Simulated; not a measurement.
# States across TiC/PtO₂/TiC

The density of states of TiC/PtO₂/TiC, layer by layer along the current (PBE). Dotted lines bound the barrier, the dashed one is the Fermi level; the scale's end colour stands for higher values too. The parts are TiC rock salt (111), PtO2 1T layers and TiC rock salt (111). To fit on one net, parts of the stack are strained in the plane by up to 1.9 %. Spin–orbit coupling is left out. The stack stands between vacuum, so its outermost layers are free surfaces.

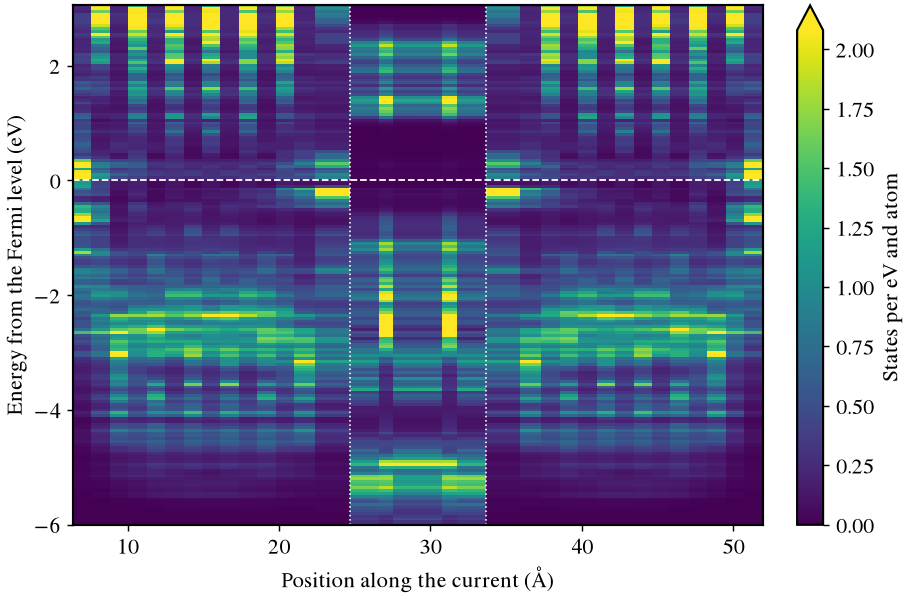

Within 0.15 eV of the Fermi level the layers inside the left electrode have 0.18 to 0.68 (Ti) and 0.13 to 0.30 (C) states per eV and atom and those inside the right one 0.13 to 0.30 (C) and 0.18 to 0.68 (Ti); the barrier's first layer has 0.011 (O), its last one 0.011 (O), and those between them about 0.020 (Pt) and about 0.010 (O). Only some of the empty bands were computed, so the map stops below the last of them and may lack states near its top.

Cost of the run (SCF, transmission and DOS, PBE, Ti7PtC8O2, 36 atoms, k-mesh 12×12×1, cutoff 420 eV): 3.4 min of wall time on 4 threads of Arm Neoverse V1, shared host.
